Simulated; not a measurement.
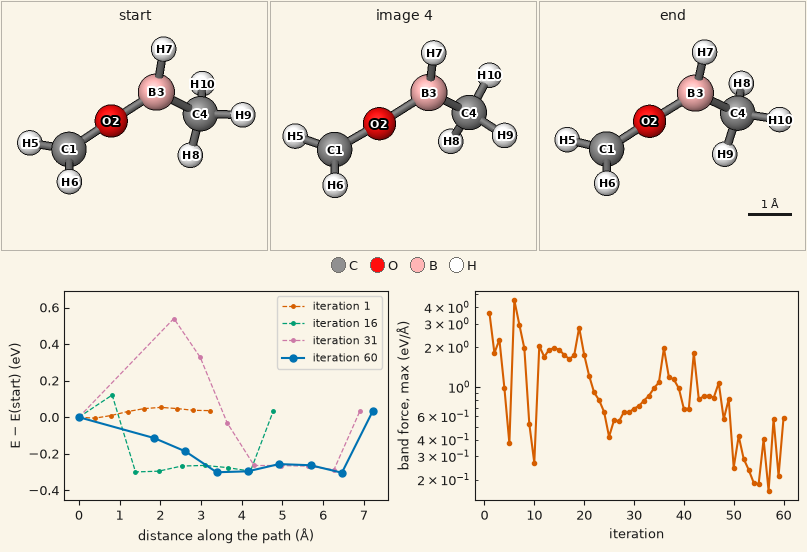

A nudged-elastic-band calculation for C2H6BO (charge +1). Images are numbered from 0 (start) to 8 (end). The plot follows the band through its iterations. A ball-and-stick model, seen at a tilt.

All numbers below come from RKS PBE-D4/def2-SVP. Run with 7 movable images; climbing image; force threshold 0.05 eV/Å; iteration limit 60; starting path by image-dependent pair potential; end points as typed, not relaxed.

> How did the profile develop, and is the result final?

The result isn't final. The band hadn't converged when the run stopped after 60 iterations. The largest component of the band force went from 3.6 to 0.59 eV/Å. The end points weren't relaxed, so energies relative to them aren't barriers between minima. The first iteration put the highest image at 0.05 eV. Relative to the start the highest point is image 8 at +0.04 eV and the end lies at +0.04 eV, but the profile dips to −0.30 eV at image 7 on the way, so there may be an intermediate minimum, or an end is no minimum.

Time and hardware: the PBE-D4/def2-SVP path search behind this (10 atoms in its input) lasted 12 min of wall time on one thread of Arm Neoverse V2. Launch command: `dft run input.yaml --threads 1 --pin off --max-ram 2048MiB --backend cpu --events-out ev --progress --plain --runs-dir out`. The host was shared with other jobs. The program was a development build.
